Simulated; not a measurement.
**Molecular dynamics of C$_{2}$H$_{10}$Si$_{2}$ (part 1 of 4)**

C$_{2}$H$_{10}$Si$_{2}$, computed with RKS B3LYP/6-31G.

It belongs to a series of runs on one base structure; here: dynamics from the start. Figures and captions count atoms from 1; the log counts them from 0 in places.

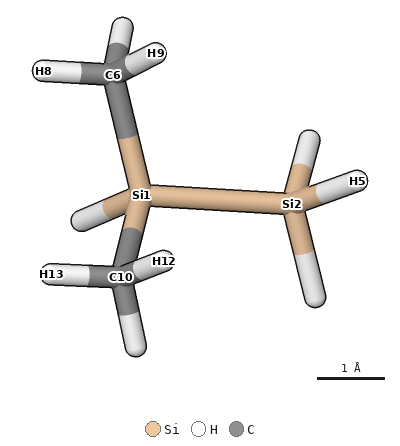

Figure 1. The starting structure (stick view, seen at a tilt; atoms are numbered from 1 in the order of the input).

Input
```yaml
crystal:
  periodic: [false, false, false]
  atoms:
    - { symbol: Si, position_ang: [0.042617, 0.029762, -0.059452] }
    - { symbol: Si, position_ang: [-0.072739, -0.141069, 2.309374] }
    - { symbol: H, position_ang: [-1.49632, -0.258396, 2.788528] }
    - { symbol: H, position_ang: [0.678171, -1.346632, 2.811144] }
    - { symbol: H, position_ang: [0.527065, 1.071617, 2.973943] }
    - { symbol: C, position_ang: [1.874566, 0.104991, -0.646376] }
    - { symbol: H, position_ang: [2.426318, -0.784311, -0.32433] }
    - { symbol: H, position_ang: [1.920879, 0.158559, -1.739975] }
    - { symbol: H, position_ang: [2.377913, 0.987946, -0.238109] }
    - { symbol: C, position_ang: [-0.932516, 1.569756, -0.678704] }
    - { symbol: H, position_ang: [-1.981788, 1.520822, -0.369519] }
    - { symbol: H, position_ang: [-0.499415, 2.492247, -0.277532] }
    - { symbol: H, position_ang: [-0.900706, 1.623185, -1.772937] }
    - { symbol: H, position_ang: [-0.596946, -1.208578, -0.642154] }
basis:
  gaussian: { orbitals: "6-31G" }
hamiltonian:
  xc: b3lyp
md:
  timestep: 1.0
  n_steps: 500
  ensemble: nve
  temperature: 300.0
  initial_velocities: maxwell_boltzmann
  seed: 689423
```

Machine: 1 thread of Arm Neoverse V2, 24 GiB of memory available, shared host.

Launched with:
```bash
dft run input.yaml --threads 1 --pin off --max-ram 2048MiB --backend cpu --events-out ev --progress --plain --runs-dir out
```

Log
```
Engine: dft, aarch64-unknown-linux-gnu
Functional definition: B3LYP
  parameter a0 = 0.2
  parameter ax = 0.72
  parameter ac = 0.81
  exchange = (1 - a0 - ax)*slater_x + ax*b88_x + a0*exact_x
  correlation = (1 - ac)*vwn_rpa_c + ac*lyp_c
908 factors; integrals over basis functions are off by at most 1.7e-4 eV
mean field evaluation 1: about -17983.8462 eV, gradient 5.5e1 eV
mean field evaluation 2: about -17980.0233 eV, gradient 6.3e1 eV
mean field evaluation 4: about -17991.1248 eV, gradient 9.2e-1 eV
mean field evaluation 8: about -17991.1188 eV, gradient 6.5e-3 eV
mean field -17991.11882138 eV, -661.1614218673 hartree, gradient 3.6e-5 eV, S^2 0.000000; 0 other end points of the search recorded, 0 dependent functions left out
the calculation of the forces begins
reference -17991.11907613 eV, -661.1614312293 hartree; 25, 25 occupied and 39, 39 virtual orbitals, 908 factors
md step     0: t =     0.00 fs  T =   300.0 K  F+E_penalty+E_count = -17991.11882138 eV  E_kin = 0.465336 eV  conserved = -17990.65348538 eV  (23 SCF iters)
these checks for a lower state are left out or cut short: starts, cluster_reference, orbital_swaps, neighbouring_geometries, increment
908 factors; integrals over basis functions are off by at most 1.7e-4 eV
mean field evaluation 16: about -17991.0828 eV, gradient 9.1e-3 eV
mean field -17991.07358025 eV, -661.1597592866 hartree, gradient 5.9e-5 eV, S^2 0.000000; 0 other end points of the search recorded, 0 dependent functions left out
the calculation of the forces begins
reference -17991.07383591 eV, -661.1597686817 hartree; 25, 25 occupied and 39, 39 virtual orbitals, 908 factors
md step     1: t =     1.00 fs  T =   272.9 K  F+E_penalty+E_count = -17991.07358025 eV  E_kin = 0.423336 eV  conserved = -17990.65024445 eV  (23 SCF iters)
[... from here on the SCF iterations and repeated set-up lines of each step are left out, up to the last step ...]
md step     2: t =     2.00 fs  T =   216.3 K  F+E_penalty+E_count = -17990.98085813 eV  E_kin = 0.335531 eV  conserved = -17990.64532727 eV  (23 SCF iters)
md step     3: t =     3.00 fs  T =   175.4 K  F+E_penalty+E_count = -17990.91500491 eV  E_kin = 0.272111 eV  conserved = -17990.64289348 eV  (23 SCF iters)
md step     4: t =     4.00 fs  T =   173.6 K  F+E_penalty+E_count = -17990.91375292 eV  E_kin = 0.269344 eV  conserved = -17990.64440871 eV  (23 SCF iters)
md step     5: t =     5.00 fs  T =   196.7 K  F+E_penalty+E_count = -17990.95368795 eV  E_kin = 0.305049 eV  conserved = -17990.64863867 eV  (23 SCF iters)
md step     6: t =     6.00 fs  T =   206.6 K  F+E_penalty+E_count = -17990.97179027 eV  E_kin = 0.320395 eV  conserved = -17990.65139521 eV  (23 SCF iters)
md step     7: t =     7.00 fs  T =   182.3 K  F+E_penalty+E_count = -17990.93111447 eV  E_kin = 0.282758 eV  conserved = -17990.64835603 eV  (23 SCF iters)
md step     8: t =     8.00 fs  T =   151.5 K  F+E_penalty+E_count = -17990.87823810 eV  E_kin = 0.235059 eV  conserved = -17990.64317938 eV  (23 SCF iters)
md step     9: t =     9.00 fs  T =   154.9 K  F+E_penalty+E_count = -17990.88494397 eV  E_kin = 0.240205 eV  conserved = -17990.64473853 eV  (22 SCF iters)
md step    10: t =    10.00 fs  T =   180.9 K  F+E_penalty+E_count = -17990.93054508 eV  E_kin = 0.280558 eV  conserved = -17990.64998675 eV  (24 SCF iters)
md step    11: t =    11.00 fs  T =   187.2 K  F+E_penalty+E_count = -17990.94081123 eV  E_kin = 0.290326 eV  conserved = -17990.65048484 eV  (22 SCF iters)
md step    12: t =    12.00 fs  T =   165.9 K  F+E_penalty+E_count = -17990.90418268 eV  E_kin = 0.257276 eV  conserved = -17990.64690638 eV  (23 SCF iters)
md step    13: t =    13.00 fs  T =   146.3 K  F+E_penalty+E_count = -17990.87105473 eV  E_kin = 0.226988 eV  conserved = -17990.64406649 eV  (23 SCF iters)
md step    14: t =    14.00 fs  T =   154.9 K  F+E_penalty+E_count = -17990.88463494 eV  E_kin = 0.240246 eV  conserved = -17990.64438856 eV  (23 SCF iters)
md step    15: t =    15.00 fs  T =   188.7 K  F+E_penalty+E_count = -17990.94029676 eV  E_kin = 0.292699 eV  conserved = -17990.64759772 eV  (24 SCF iters)
md step    16: t =    16.00 fs  T =   217.6 K  F+E_penalty+E_count = -17990.98881270 eV  E_kin = 0.337450 eV  conserved = -17990.65136261 eV  (23 SCF iters)
md step    17: t =    17.00 fs  T =   209.0 K  F+E_penalty+E_count = -17990.97558053 eV  E_kin = 0.324163 eV  conserved = -17990.65141713 eV  (23 SCF iters)
md step    18: t =    18.00 fs  T =   167.2 K  F+E_penalty+E_count = -17990.90509215 eV  E_kin = 0.259304 eV  conserved = -17990.64578820 eV  (22 SCF iters)
md step    19: t =    19.00 fs  T =   141.3 K  F+E_penalty+E_count = -17990.86082432 eV  E_kin = 0.219214 eV  conserved = -17990.64161002 eV  (23 SCF iters)
md step    20: t =    20.00 fs  T =   164.6 K  F+E_penalty+E_count = -17990.90101407 eV  E_kin = 0.255348 eV  conserved = -17990.64566606 eV  (23 SCF iters)
md step    21: t =    21.00 fs  T =   204.9 K  F+E_penalty+E_count = -17990.96906698 eV  E_kin = 0.317863 eV  conserved = -17990.65120351 eV  (23 SCF iters)
md step    22: t =    22.00 fs  T =   213.4 K  F+E_penalty+E_count = -17990.98236876 eV  E_kin = 0.331069 eV  conserved = -17990.65129990 eV  (23 SCF iters)
md step    23: t =    23.00 fs  T =   184.3 K  F+E_penalty+E_count = -17990.93381000 eV  E_kin = 0.285919 eV  conserved = -17990.64789132 eV  (24 SCF iters)
md step    24: t =    24.00 fs  T =   146.7 K  F+E_penalty+E_count = -17990.87249157 eV  E_kin = 0.227515 eV  conserved = -17990.64497612 eV  (24 SCF iters)
md step    25: t =    25.00 fs  T =   128.3 K  F+E_penalty+E_count = -17990.84351829 eV  E_kin = 0.198997 eV  conserved = -17990.64452105 eV  (23 SCF iters)
md step    26: t =    26.00 fs  T =   133.8 K  F+E_penalty+E_count = -17990.85416452 eV  E_kin = 0.207484 eV  conserved = -17990.64668077 eV  (23 SCF iters)
md step    27: t =    27.00 fs  T =   143.4 K  F+E_penalty+E_count = -17990.87191405 eV  E_kin = 0.222416 eV  conserved = -17990.64949850 eV  (23 SCF iters)
md step    28: t =    28.00 fs  T =   134.5 K  F+E_penalty+E_count = -17990.85766872 eV  E_kin = 0.208658 eV  conserved = -17990.64901045 eV  (23 SCF iters)
md step    29: t =    29.00 fs  T =   114.9 K  F+E_penalty+E_count = -17990.82279506 eV  E_kin = 0.178156 eV  conserved = -17990.64463939 eV  (22 SCF iters)
md step    30: t =    30.00 fs  T =   119.8 K  F+E_penalty+E_count = -17990.82941579 eV  E_kin = 0.185855 eV  conserved = -17990.64356032 eV  (22 SCF iters)
md step    31: t =    31.00 fs  T =   156.5 K  F+E_penalty+E_count = -17990.89113572 eV  E_kin = 0.242694 eV  conserved = -17990.64844167 eV  (23 SCF iters)
md step    32: t =    32.00 fs  T =   185.4 K  F+E_penalty+E_count = -17990.93912410 eV  E_kin = 0.287567 eV  conserved = -17990.65155746 eV  (23 SCF iters)
md step    33: t =    33.00 fs  T =   177.8 K  F+E_penalty+E_count = -17990.92523150 eV  E_kin = 0.275812 eV  conserved = -17990.64941971 eV  (23 SCF iters)
md step    34: t =    34.00 fs  T =   149.2 K  F+E_penalty+E_count = -17990.87710636 eV  E_kin = 0.231496 eV  conserved = -17990.64561013 eV  (24 SCF iters)
md step    35: t =    35.00 fs  T =   133.9 K  F+E_penalty+E_count = -17990.85142811 eV  E_kin = 0.207724 eV  conserved = -17990.64370448 eV  (24 SCF iters)
md step    36: t =    36.00 fs  T =   150.0 K  F+E_penalty+E_count = -17990.87767140 eV  E_kin = 0.232656 eV  conserved = -17990.64501527 eV  (23 SCF iters)
md step    37: t =    37.00 fs  T =   184.8 K  F+E_penalty+E_count = -17990.93548284 eV  E_kin = 0.286670 eV  conserved = -17990.64881311 eV  (24 SCF iters)
md step    38: t =    38.00 fs  T =   203.7 K  F+E_penalty+E_count = -17990.96783774 eV  E_kin = 0.315984 eV  conserved = -17990.65185388 eV  (23 SCF iters)
md step    39: t =    39.00 fs  T =   182.4 K  F+E_penalty+E_count = -17990.93291525 eV  E_kin = 0.282945 eV  conserved = -17990.64997043 eV  (23 SCF iters)
md step    40: t =    40.00 fs  T =   139.8 K  F+E_penalty+E_count = -17990.86161752 eV  E_kin = 0.216819 eV  conserved = -17990.64479822 eV  (24 SCF iters)
md step    41: t =    41.00 fs  T =   118.5 K  F+E_penalty+E_count = -17990.82790018 eV  E_kin = 0.183849 eV  conserved = -17990.64405146 eV  (23 SCF iters)
md step    42: t =    42.00 fs  T =   126.6 K  F+E_penalty+E_count = -17990.84409969 eV  E_kin = 0.196409 eV  conserved = -17990.64769104 eV  (23 SCF iters)
md step    43: t =    43.00 fs  T =   135.4 K  F+E_penalty+E_count = -17990.85930639 eV  E_kin = 0.210062 eV  conserved = -17990.64924416 eV  (23 SCF iters)
md step    44: t =    44.00 fs  T =   128.3 K  F+E_penalty+E_count = -17990.84687365 eV  E_kin = 0.199002 eV  conserved = -17990.64787139 eV  (23 SCF iters)
md step    45: t =    45.00 fs  T =   114.8 K  F+E_penalty+E_count = -17990.82412128 eV  E_kin = 0.178043 eV  conserved = -17990.64607835 eV  (23 SCF iters)
md step    46: t =    46.00 fs  T =   111.3 K  F+E_penalty+E_count = -17990.81796113 eV  E_kin = 0.172572 eV  conserved = -17990.64538896 eV  (23 SCF iters)
md step    47: t =    47.00 fs  T =   123.8 K  F+E_penalty+E_count = -17990.83858340 eV  E_kin = 0.192079 eV  conserved = -17990.64650436 eV  (22 SCF iters)
md step    48: t =    48.00 fs  T =   141.5 K  F+E_penalty+E_count = -17990.86839199 eV  E_kin = 0.219524 eV  conserved = -17990.64886830 eV  (23 SCF iters)
md step    49: t =    49.00 fs  T =   144.2 K  F+E_penalty+E_count = -17990.87334988 eV  E_kin = 0.223641 eV  conserved = -17990.64970935 eV  (23 SCF iters)
md step    50: t =    50.00 fs  T =   127.8 K  F+E_penalty+E_count = -17990.84501236 eV  E_kin = 0.198272 eV  conserved = -17990.64673988 eV  (23 SCF iters)
md step    51: t =    51.00 fs  T =   118.8 K  F+E_penalty+E_count = -17990.82806960 eV  E_kin = 0.184257 eV  conserved = -17990.64381223 eV  (23 SCF iters)
md step    52: t =    52.00 fs  T =   139.9 K  F+E_penalty+E_count = -17990.86305440 eV  E_kin = 0.216939 eV  conserved = -17990.64611529 eV  (23 SCF iters)
md step    53: t =    53.00 fs  T =   172.5 K  F+E_penalty+E_count = -17990.91765520 eV  E_kin = 0.267581 eV  conserved = -17990.65007388 eV  (22 SCF iters)
md step    54: t =    54.00 fs  T =   182.2 K  F+E_penalty+E_count = -17990.93328978 eV  E_kin = 0.282633 eV  conserved = -17990.65065694 eV  (22 SCF iters)
md step    55: t =    55.00 fs  T =   160.5 K  F+E_penalty+E_count = -17990.89751050 eV  E_kin = 0.249018 eV  conserved = -17990.64849264 eV  (23 SCF iters)
md step    56: t =    56.00 fs  T =   126.3 K  F+E_penalty+E_count = -17990.84165717 eV  E_kin = 0.195870 eV  conserved = -17990.64578670 eV  (23 SCF iters)
md step    57: t =    57.00 fs  T =   104.9 K  F+E_penalty+E_count = -17990.80713524 eV  E_kin = 0.162757 eV  conserved = -17990.64437871 eV  (22 SCF iters)
md step    58: t =    58.00 fs  T =   109.1 K  F+E_penalty+E_count = -17990.81477349 eV  E_kin = 0.169170 eV  conserved = -17990.64560318 eV  (23 SCF iters)
md step    59: t =    59.00 fs  T =   127.1 K  F+E_penalty+E_count = -17990.84570271 eV  E_kin = 0.197109 eV  conserved = -17990.64859361 eV  (23 SCF iters)
md step    60: t =    60.00 fs  T =   133.5 K  F+E_penalty+E_count = -17990.85694166 eV  E_kin = 0.207084 eV  conserved = -17990.64985790 eV  (23 SCF iters)
md step    61: t =    61.00 fs  T =   119.2 K  F+E_penalty+E_count = -17990.83238503 eV  E_kin = 0.184873 eV  conserved = -17990.64751235 eV  (23 SCF iters)
md step    62: t =    62.00 fs  T =   103.4 K  F+E_penalty+E_count = -17990.80580642 eV  E_kin = 0.160312 eV  conserved = -17990.64549413 eV  (24 SCF iters)
md step    63: t =    63.00 fs  T =   102.6 K  F+E_penalty+E_count = -17990.80600325 eV  E_kin = 0.159149 eV  conserved = -17990.64685428 eV  (22 SCF iters)
md step    64: t =    64.00 fs  T =   107.7 K  F+E_penalty+E_count = -17990.81540296 eV  E_kin = 0.167040 eV  conserved = -17990.64836296 eV  (22 SCF iters)
md step    65: t =    65.00 fs  T =   104.9 K  F+E_penalty+E_count = -17990.81064502 eV  E_kin = 0.162636 eV  conserved = -17990.64800883 eV  (23 SCF iters)
md step    66: t =    66.00 fs  T =    95.3 K  F+E_penalty+E_count = -17990.79454239 eV  E_kin = 0.147879 eV  conserved = -17990.64666297 eV  (23 SCF iters)
md step    67: t =    67.00 fs  T =    91.4 K  F+E_penalty+E_count = -17990.78700348 eV  E_kin = 0.141712 eV  conserved = -17990.64529143 eV  (23 SCF iters)
md step    68: t =    68.00 fs  T =   105.0 K  F+E_penalty+E_count = -17990.80807822 eV  E_kin = 0.162803 eV  conserved = -17990.64527568 eV  (23 SCF iters)
md step    69: t =    69.00 fs  T =   135.0 K  F+E_penalty+E_count = -17990.85678356 eV  E_kin = 0.209478 eV  conserved = -17990.64730558 eV  (22 SCF iters)
md step    70: t =    70.00 fs  T =   163.0 K  F+E_penalty+E_count = -17990.90249602 eV  E_kin = 0.252794 eV  conserved = -17990.64970238 eV  (22 SCF iters)
md step    71: t =    71.00 fs  T =   168.9 K  F+E_penalty+E_count = -17990.91136000 eV  E_kin = 0.261946 eV  conserved = -17990.64941375 eV  (22 SCF iters)
md step    72: t =    72.00 fs  T =   156.6 K  F+E_penalty+E_count = -17990.88931699 eV  E_kin = 0.242863 eV  conserved = -17990.64645441 eV  (22 SCF iters)
md step    73: t =    73.00 fs  T =   150.9 K  F+E_penalty+E_count = -17990.87910834 eV  E_kin = 0.234037 eV  conserved = -17990.64507125 eV  (22 SCF iters)
md step    74: t =    74.00 fs  T =   164.6 K  F+E_penalty+E_count = -17990.90193996 eV  E_kin = 0.255259 eV  conserved = -17990.64668118 eV  (22 SCF iters)
md step    75: t =    75.00 fs  T =   185.0 K  F+E_penalty+E_count = -17990.93575666 eV  E_kin = 0.286997 eV  conserved = -17990.64875989 eV  (23 SCF iters)
md step    76: t =    76.00 fs  T =   192.4 K  F+E_penalty+E_count = -17990.94819744 eV  E_kin = 0.298431 eV  conserved = -17990.64976598 eV  (23 SCF iters)
md step    77: t =    77.00 fs  T =   177.1 K  F+E_penalty+E_count = -17990.92351059 eV  E_kin = 0.274745 eV  conserved = -17990.64876577 eV  (24 SCF iters)
md step    78: t =    78.00 fs  T =   148.2 K  F+E_penalty+E_count = -17990.87633792 eV  E_kin = 0.229904 eV  conserved = -17990.64643425 eV  (24 SCF iters)
md step    79: t =    79.00 fs  T =   126.0 K  F+E_penalty+E_count = -17990.84061128 eV  E_kin = 0.195485 eV  conserved = -17990.64512627 eV  (23 SCF iters)
md step    80: t =    80.00 fs  T =   122.1 K  F+E_penalty+E_count = -17990.83546583 eV  E_kin = 0.189433 eV  conserved = -17990.64603292 eV  (23 SCF iters)
md step    81: t =    81.00 fs  T =   129.3 K  F+E_penalty+E_count = -17990.84816412 eV  E_kin = 0.200493 eV  conserved = -17990.64767101 eV  (23 SCF iters)
md step    82: t =    82.00 fs  T =   134.4 K  F+E_penalty+E_count = -17990.85612747 eV  E_kin = 0.208507 eV  conserved = -17990.64762014 eV  (23 SCF iters)
md step    83: t =    83.00 fs  T =   138.1 K  F+E_penalty+E_count = -17990.86051727 eV  E_kin = 0.214193 eV  conserved = -17990.64632444 eV  (23 SCF iters)
md step    84: t =    84.00 fs  T =   150.4 K  F+E_penalty+E_count = -17990.87956575 eV  E_kin = 0.233263 eV  conserved = -17990.64630314 eV  (24 SCF iters)
md step    85: t =    85.00 fs  T =   172.1 K  F+E_penalty+E_count = -17990.91443568 eV  E_kin = 0.266879 eV  conserved = -17990.64755663 eV  (23 SCF iters)
md step    86: t =    86.00 fs  T =   191.5 K  F+E_penalty+E_count = -17990.94602954 eV  E_kin = 0.297007 eV  conserved = -17990.64902263 eV  (23 SCF iters)
md step    87: t =    87.00 fs  T =   194.8 K  F+E_penalty+E_count = -17990.95156373 eV  E_kin = 0.302175 eV  conserved = -17990.64938849 eV  (23 SCF iters)
md step    88: t =    88.00 fs  T =   179.9 K  F+E_penalty+E_count = -17990.92645080 eV  E_kin = 0.279001 eV  conserved = -17990.64744971 eV  (24 SCF iters)
md step    89: t =    89.00 fs  T =   163.7 K  F+E_penalty+E_count = -17990.89904553 eV  E_kin = 0.253915 eV  conserved = -17990.64513064 eV  (24 SCF iters)
md step    90: t =    90.00 fs  T =   166.3 K  F+E_penalty+E_count = -17990.90305855 eV  E_kin = 0.257923 eV  conserved = -17990.64513553 eV  (22 SCF iters)
md step    91: t =    91.00 fs  T =   187.6 K  F+E_penalty+E_count = -17990.93845409 eV  E_kin = 0.290982 eV  conserved = -17990.64747171 eV  (24 SCF iters)
md step    92: t =    92.00 fs  T =   207.2 K  F+E_penalty+E_count = -17990.97097402 eV  E_kin = 0.321395 eV  conserved = -17990.64957926 eV  (23 SCF iters)
```

Cost: the B3LYP/6-31G dynamics run behind this (14 atoms in its input) took 28 min (wall time) on one thread of Arm Neoverse V2. The machine was shared, and the program was a development build.
